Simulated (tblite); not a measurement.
## Frequency calculation, with input and output: C₆H₁₀B₂S

C₆H₁₀B₂S, SMILES Bc1csc(B(C)C)c1, computed with GFN2-xTB harmonic vibrations, gas phase (tblite 0.8.0).

It belongs to a series of runs on one base structure; here: constitutional isomer.

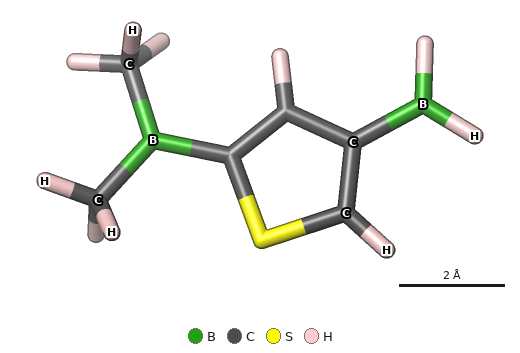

**Figure 1.** The structure (stick view, seen at a tilt). Bond lengths as drawn: B–C 1.53 to 1.58 Å, B–H 1.17 Å, C–C 1.37 to 1.42 Å, C–H 1.07 to 1.09 Å and C–S 1.70 to 1.76 Å.

**Input**
```
{"job": {"kind": "ir", "xc": "GFN2-xTB", "basis": "xTB"}, "charge": 0, "multiplicity": 1}
B      3.659087     0.277939     0.208280
C      2.253722    -0.293578    -0.004073
C      1.991887    -1.595391    -0.381852
S      0.336364    -1.948461    -0.534478
C     -0.114312    -0.307262    -0.095090
B     -1.585006     0.139358    -0.018008
C     -1.914870     1.657028     0.267074
C     -2.733470    -0.923331    -0.222239
C      1.026616     0.411181     0.147277
H      4.593804    -0.403835     0.035640
H      3.795530     1.390419     0.540884
H      2.713279    -2.365035    -0.580331
H     -1.768366     1.862791     1.327681
H     -2.942121     1.924091     0.032517
H     -1.260817     2.340840    -0.269115
H     -3.707769    -0.583883     0.121300
H     -2.516247    -1.874330     0.261307
H     -2.833669    -1.145093    -1.285724
H      0.996555     1.445804     0.441487
```

The first line tells a small driver script what to run in tblite; the rest is the geometry in Å.

Hardware: 1 CPU thread, shared host.

Launch command:
```bash
OMP_NUM_THREADS=1 python <driver script> task.json out
```

**Log**
```
mode    cm-1     km/mol
  1     -11.3      1.66
  2      42.3      1.40
  3      43.1      0.47
  4     105.6      0.04
  5     122.9      0.17
  6     182.0      0.18
  7     235.3      0.13
  8     243.7      0.07
  9     273.4      0.27
 10     347.8      0.42
 11     351.5      0.95
 12     475.8      1.95
 13     483.3      2.52
 14     550.9      3.82
 15     576.2      0.15
 16     669.2      2.92
 17     705.2      4.26
 18     764.1     10.44
 19     796.6      2.98
 20     815.3    149.40
 21     820.3     18.85
 22     842.8      0.43
 23     873.2     47.45
 24     875.7     89.63
 25     891.4     11.89
 26     930.5      6.80
 27     984.6     11.25
 28    1112.0     13.41
 29    1140.8    103.65
 30    1160.8     17.06
 31    1197.3    244.18
 32    1207.6    154.64
 33    1345.7     11.05
 34    1383.1     45.85
 35    1391.0     17.45
 36    1413.3     91.72
 37    1483.2      1.27
 38    1486.9      2.20
 39    1494.1      3.55
 40    1498.9     41.12
 41    1508.7    229.76
 42    2638.3    194.88
 43    2671.8    125.84
 44    2993.2     13.85
 45    2999.9     31.54
 46    3022.0     34.38
 47    3030.6     20.71
 48    3037.3     25.52
 49    3042.3     56.40
 50    3123.8     17.48
 51    3146.0      6.19
```

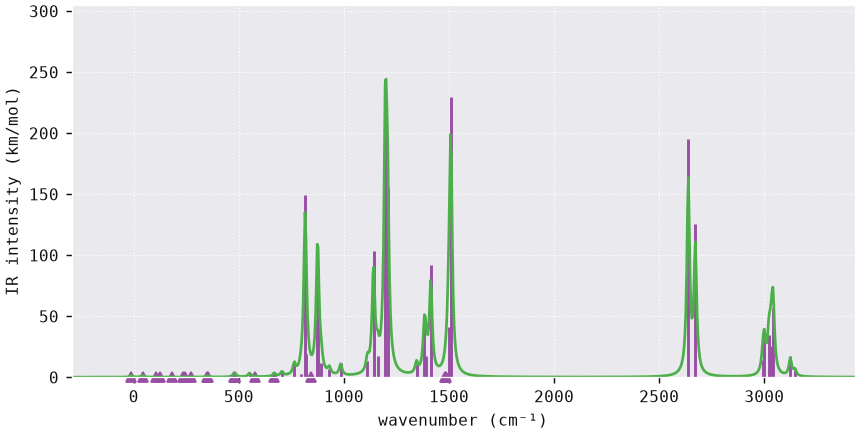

**Figure 2.** Harmonic infrared spectrum, unscaled: sticks (degenerate modes added up, dark ones marked on the axis) with a Lorentzian envelope of 16 cm⁻¹ full width, scaled to the tallest stick; imaginary modes are drawn at negative wavenumbers. 51 modes from 11i to 3146 cm⁻¹, 1 imaginary beyond 8i (11i cm⁻¹): not a clean minimum; so soft a mode can be a shallow saddle, an incomplete relaxation or noise of the force constants. The strongest line is at 1197 cm⁻¹ (244 km/mol).

**Key numbers**

```csv
quantity,value
outcome,converged
total energy,−642.8680 eV
zero-point energy,89.3930 kcal/mol
wall time,1.3 s
peak memory,0.18 GiB
```

Hardware used: one thread of Arm Neoverse N1. The machine was shared with other jobs.
